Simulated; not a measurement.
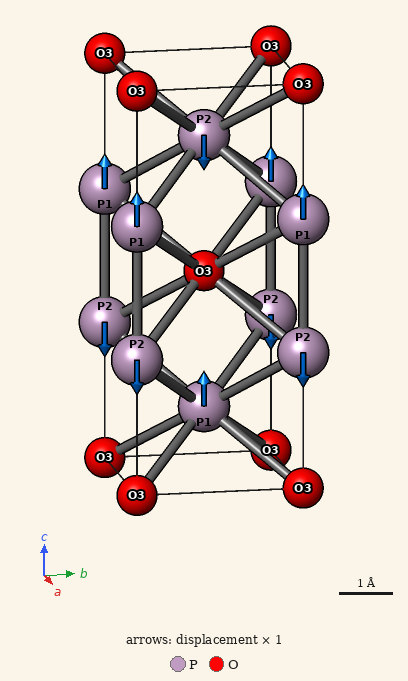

This is a relaxation of solid P₂O (built on the MoSi2 (C11b)_139 type) (coarse preliminary run). The starting structure is drawn; blue arrows show the displacements (the part carried along by the change of the cell is left out), at their true length.

Style: ball-and-stick. Shown: the conventional cell (2 times the calculation's cell), slightly off an axis. Lengths and directions refer to the drawn axes.

Case: MoSi2 (C11b) type (I4/mmm, No. 139).

Level of theory: DFT PBE, scalar-relativistic, plane waves, PAW. (plane-wave cutoff 420 eV; k-point mesh 8 × 8 × 8; occupations gaussian; smearing width 0.1 eV; no spin polarisation; cell and atoms relaxed; force threshold 0.04 eV/Å; at most 70 steps)

> What did the optimiser do to the structure, and how much energy did it gain?

Over 10 accepted moves (12 points after the start) the energy falls by 1133 meV per atom. The largest force component goes from 0.4 to 0.0057 eV/Å. Pressure: −13.40 GPa at the start and 0.12 GPa at the end. The SCF was repeated twice at an unchanged geometry on a basis and grid sized afresh for the cell, which shifted the energy by 8.0 meV per atom at most. The largest moves relative to the cell, 0.70 Å, are those of P1 and P2. P2 goes along −c. O stays in place. The drawn cell changes as follows: a = b 3.209 → 3.472 Å (+8.2 %), c 7.871 → 6.984 Å (−11.3 %); the volume changes by +3.9 %. Near-neighbour distances that change, for instance: P1–P2 2.598 → 3.702 Å, P1–O3 2.637 → 1.641 Å, P1–O3 (another image) 2.614 → 3.074 Å, P1–P2 (another image) 2.634 → 2.464 Å. New bonds form: P1–O3 (2.64 → 1.64 Å), P2–O3 (2.64 → 1.64 Å). Bond angles that change, for instance: P2–P1–P2 118.9° → 170.2°, P2–P1–P2 75.0° → 89.6°. The space group stays I4/mmm (No. 139).

Timing: the PBE cell relaxation behind this (3 atoms in its input) took 17 s of wall time on one thread of Intel Xeon Platinum 8581C (Emerald Rapids), with a peak memory of 0.4 GiB. The command was `dft run input.yaml --threads 1 --pin off --max-ram 2560MiB --backend cpu --events-out ev --progress --plain --runs-dir out`. The host was shared with other jobs. The program was a development build.
